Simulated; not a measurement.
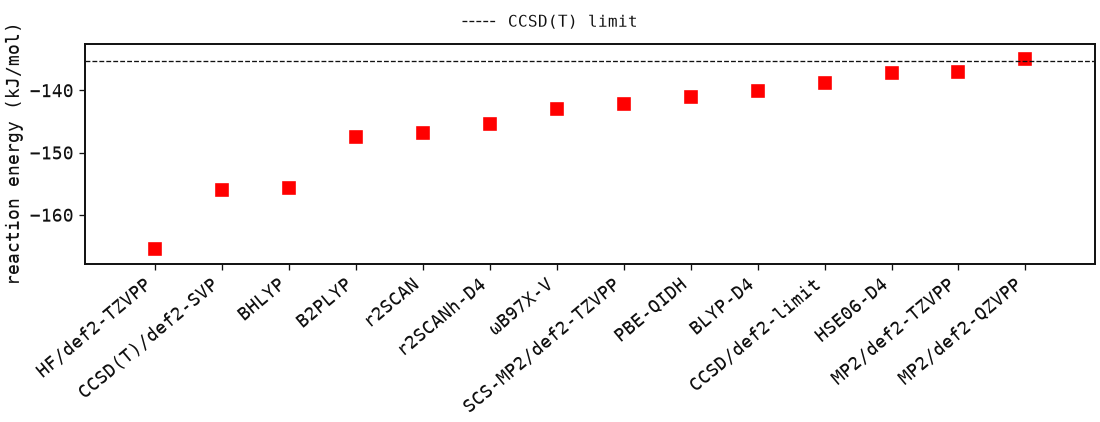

Electronic reaction energy of CH₂BCl₂F (FB(Cl)CCl) + HF (F) → BClF₂ (FB(F)Cl) + CH₃Cl (CCl) (SMILES in brackets) at several levels (functionals in def2-TZVPP unless a basis is named), isolated molecules at PBE0-D4 triple-zeta geometries, minima by their frequencies, no zero-point or thermal terms. The line is frozen-core CCSD(T) at the basis limit (MP2 extrapolated from triple and quadruple zeta, plus CCSD(T) less MP2 in a smaller set). B2PLYP and PBE-QIDH hold a correlation term that converges slowly with the basis, so part of the distance to the limit is basis error. No dispersion term is added to BHLYP, B2PLYP, r2SCAN and PBE-QIDH. The distance of CCSD(T)/def2-SVP, SCS-MP2/def2-TZVPP, MP2/def2-TZVPP and MP2/def2-QZVPP to the limit includes basis error. The limit lies 4.2 kJ/mol from CCSD(T)/def2-TZVPP, so the line itself is uncertain by a part of that.

> What do zero-point energy and temperature add?

Zero-point change 6.2 kJ/mol; at 298.15 K and 1 bar the CCSD(T) limit plus thermal terms gives an enthalpy of reaction of −132.4 and a free energy of −132.9 kJ/mol (harmonic PBE0-D4 modes, ideal gas).

> Give the values.

| level | kJ/mol | less CCSD(T) limit |
| --- | --- | --- |
| HF/def2-TZVPP | −165.5 | −30.2 |
| CCSD(T)/def2-SVP | −156.0 | −20.6 |
| BHLYP | −155.7 | −20.3 |
| B2PLYP | −147.6 | −12.2 |
| r2SCAN | −146.8 | −11.5 |
| r2SCANh-D4 | −145.5 | −10.1 |
| ωB97X-V | −143.0 | −7.7 |
| SCS-MP2/def2-TZVPP | −142.3 | −6.9 |
| PBE-QIDH | −141.1 | −5.8 |
| BLYP-D4 | −140.1 | −4.8 |
| CCSD/def2-limit | −138.9 | −3.5 |
| HSE06-D4 | −137.2 | −1.9 |
| MP2/def2-TZVPP | −137.0 | −1.7 |
| MP2/def2-QZVPP | −135.0 | 0.4 |
| CCSD(T) limit | −135.3 | 0.0 |

Known limits of this run: one conformer of each flexible molecule.
